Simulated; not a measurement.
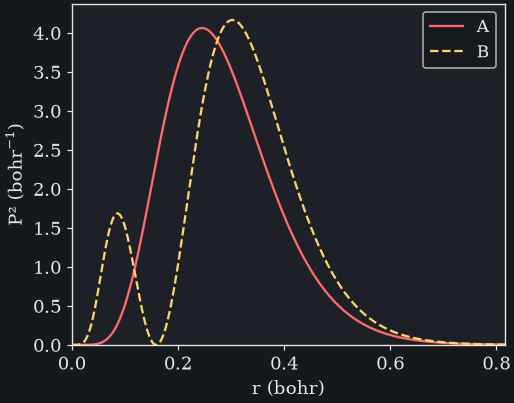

System: the Pu⁴⁷⁺ ion, configuration [Kr] 4d10 4f1 (4f5/2: 1). The calculation used the in-house radial solver at this level: Dirac Kohn-Sham, relativistic LDA (MacDonald-Vosko exchange, VWN5 correlation), spin-unpolarised, spherical densities, finite nucleus.

The plot shows the radial probability densities P² (large components) of 4f5/2 and 4d5/2.

Q: Which curve belongs to which orbital?

Answer: A is 4f5/2; B is 4d5/2. 4f5/2: outer maximum at 0.245 bohr, ⟨r⟩ = 0.285 bohr, 0 nodes, eigenvalue −2361 eV; 4d5/2: outer maximum at 0.303 bohr, ⟨r⟩ = 0.314 bohr, 1 node, eigenvalue −2661 eV.

Cost: the run behind this took 0.12 s of wall time on one thread (processor not recorded).
